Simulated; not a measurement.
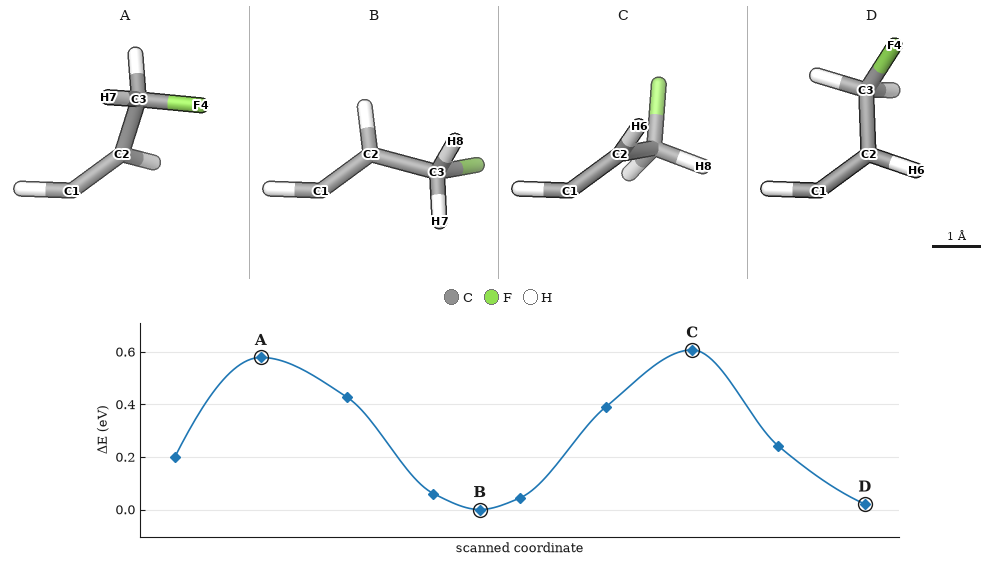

A scan of C$_{3}$H$_{4}$F (multiplicity 2) along one coordinate. A stick model, seen at a tilt.

Level of theory: wB97M-V (def2-TZVPP), on geometries moved rigidly from the minimum at PBE0-D4/def2-TZVP. Energies are counted from the PBE0-D4/def2-TZVP minimum geometry at the same level.

Q: What is being scanned?

A: One H–C–C–C dihedral angle is varied, with the rest of the molecule carried along rigidly. In the frames the dihedral is 76.4° (A), 177.9° (B), 276.4° (C), 356.4° (D). Of the computed points the lowest is at the dihedral 177.9°, 0.000 eV. Local maxima lie at 76.4° (0.579 eV), 276.4° (0.607 eV). The highest point, at 276.4°, lies 0.607 eV above the lowest and gives an upper estimate of the barrier to rotation, since the rotor is rigid.

Cost: 10 timed runs behind this (inputs of 8 atoms) took 3 to 3.8 s of wall time each (median 3.4 s), on 4 threads (processor not recorded). The program was a development build.
